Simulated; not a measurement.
# ClH₃Si···H₂O: what the fields show

```yaml
atoms:
  - { symbol: Si, position_ang: [0.4198, -0.2626, -0.3994] }
  - { symbol: O, position_ang: [-0.6629, -0.0832, 2.3714] }
  - { symbol: H, position_ang: [-1.1523, -0.9300, 2.3469] }
  - { symbol: H, position_ang: [0.9856, -0.3525, -1.7943] }
  - { symbol: H, position_ang: [0.5656, 1.1348, 0.1210] }
  - { symbol: H, position_ang: [-0.9940, -0.7659, -0.4087] }
  - { symbol: Cl, position_ang: [1.6328, -1.5806, 0.7408] }
  - { symbol: H, position_ang: [0.2395, -0.3906, 2.5973] }
```

Theory: RKS PBE-D4/cc-pVDZ.

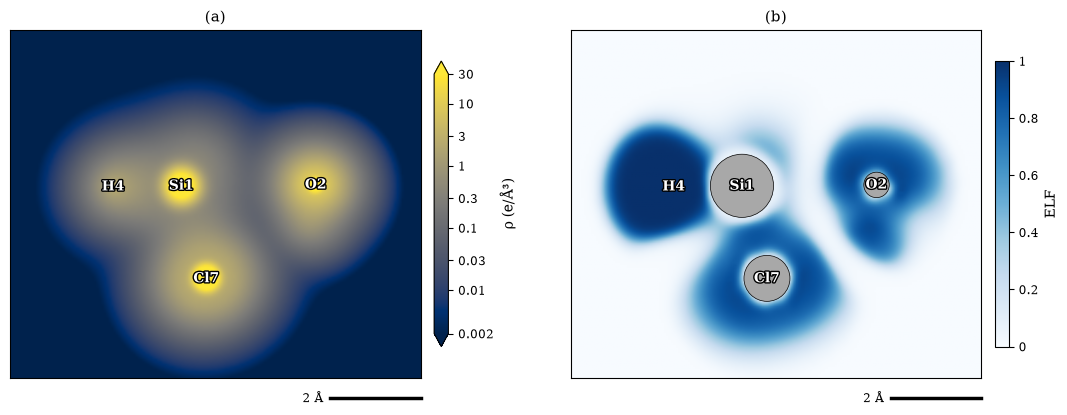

Figure 1. (a) total electron density; (b) electron localisation function on the plane of atoms H4, Si1 and Cl7. Grey discs cover the atomic cores in the ELF map.

Q: Read the bonding off the picture.

A: The plane passes through Si, O, H and Cl nuclei.
Si1···O2 (2.98 Å): the density falls to about 0.09 e/Å³ on the way; the ELF dips to about 0.05 between them.
Si–Cl (2.12 Å): ρ at the midpoint is about 0.76 e/Å³; the ELF peaks at about 0.85 between the atoms: a shared but strongly polarised pair.
Si–H (1.51 Å): ρ is about 0.74 e/Å³ halfway; the ELF climbs to about 1 towards the hydrogen, as it does in any bond to H.
The ELF also peaks beside Cl7 and O2, away from the bonds: lone-pair regions.

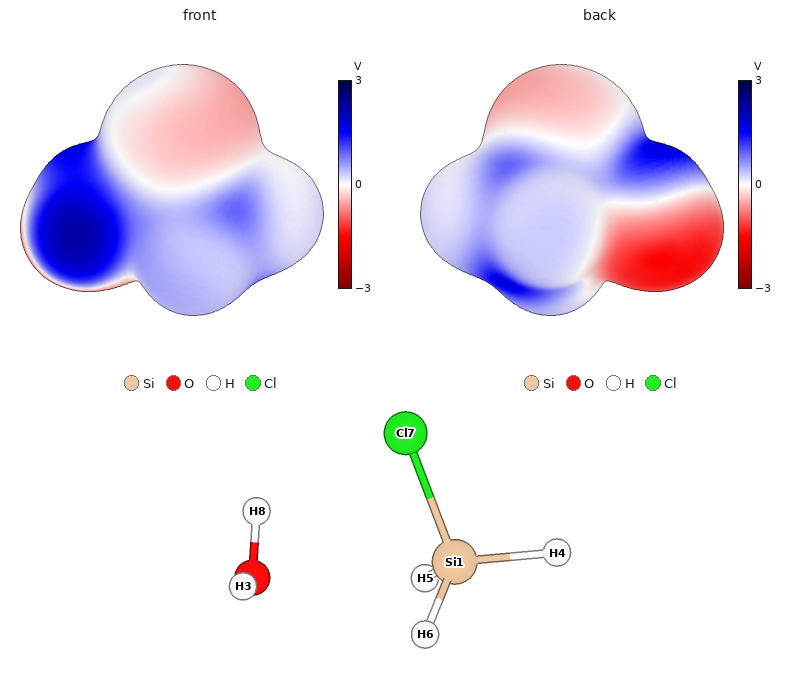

Figure 2. The electrostatic potential painted on the density surface at 0.002 e/bohr³, seen from the front and from behind; red is negative and blue positive. The bare structure is drawn below in the same view.

Q: Describe the electrostatic potential map.

A: The most negative region (about −1.5 V) lies over O2, the most positive (about +2.2 V) over H3. O2 is a likely acceptor of a hydrogen bond.

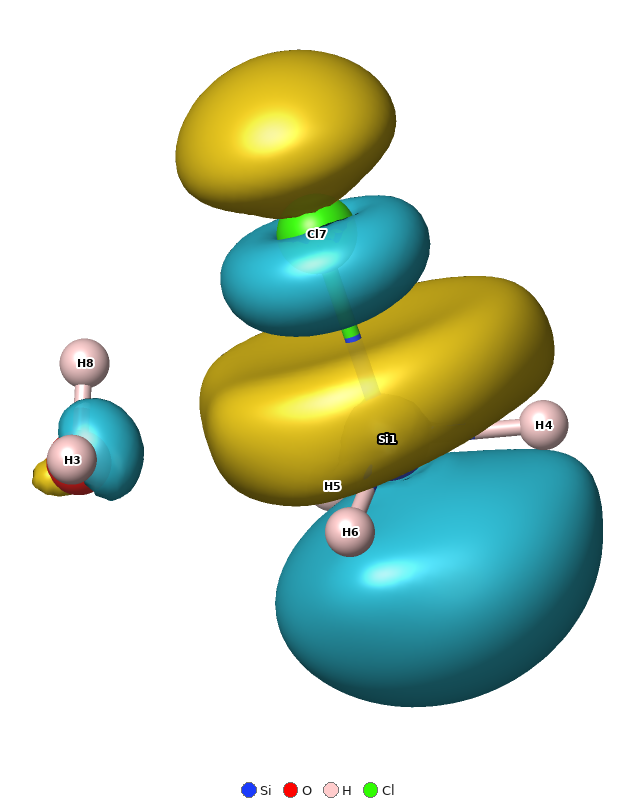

Figure 3. The LUMO at ±0.08 Å⁻³ᐟ² (yellow and cyan are the two phases), seen across its widest extent.

Q: Describe this orbital and give its energy.

A: By Hirshfeld shares it lies mainly on Si1 (about 55 %) and Cl7 (about 25 %). Its energy is −0.91 eV.

Time and hardware: the PBE-D4/cc-pVDZ relaxation behind this (8 atoms in its input) took 19 s of wall time on one thread of Arm Neoverse V1, with a peak memory of 0.12 GiB. The command was `dft run input.yaml --threads 1 --pin off --max-ram 2048MiB --backend cpu --events-out ev --progress --plain --runs-dir out`. The host was shared with other jobs. The program was a development build.
